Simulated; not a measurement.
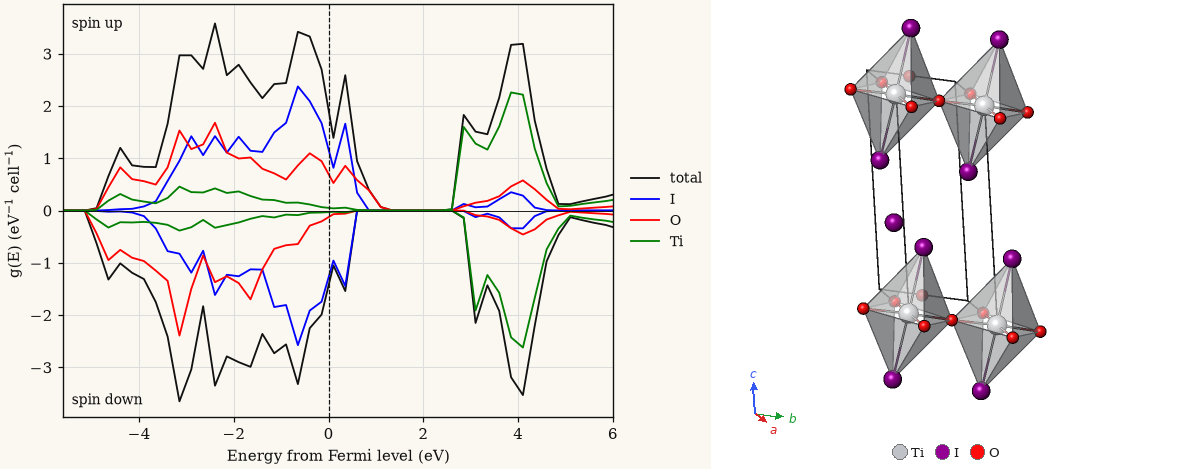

Density of states, beside the structure. Energies are counted from the Fermi level. The partial curves are projected on Löwdin-orthogonalised atomic shells. Spin-down states are drawn negative.

Calculation on TiI₂O₂, space group P1 (No. 1), 5 atoms in the cell.

Computed with an electronic-structure code: DFT with r2SCAN, PAW plane waves, Ueff = 2.56 eV on Ti d, spin-polarised, 5×5×2 k mesh, 500 eV cutoff, Fermi-Dirac smearing of 0.011 eV.

Metal or insulator, and how many states lie at the Fermi level?

It is a metal. The density of states at the Fermi level isn't well fixed here: it changes fast, and within 0.3 eV it runs from 2.4 to 5.2 per eV and cell.

Is the cell magnetic? Give the net moment.

The two spin channels differ: the cell has a net moment of 0.7 μB, with spin down in the majority. Local moments are larger (1.8 μB in all) and partly cancel.

What carries the states at the Fermi level?

By projected weight, the states within 0.3 eV of the Fermi level are I (75 %) and O (25 %).

The structure was built from a prototype or by substitution, so it need not be a known phase. The atoms aren't at rest in this cell (largest force 0.5 eV/Å), so the relaxed material can differ.

The run behind this (5 atoms in its input) took 62 s of wall time on one thread (processor not recorded). The program was a development build.
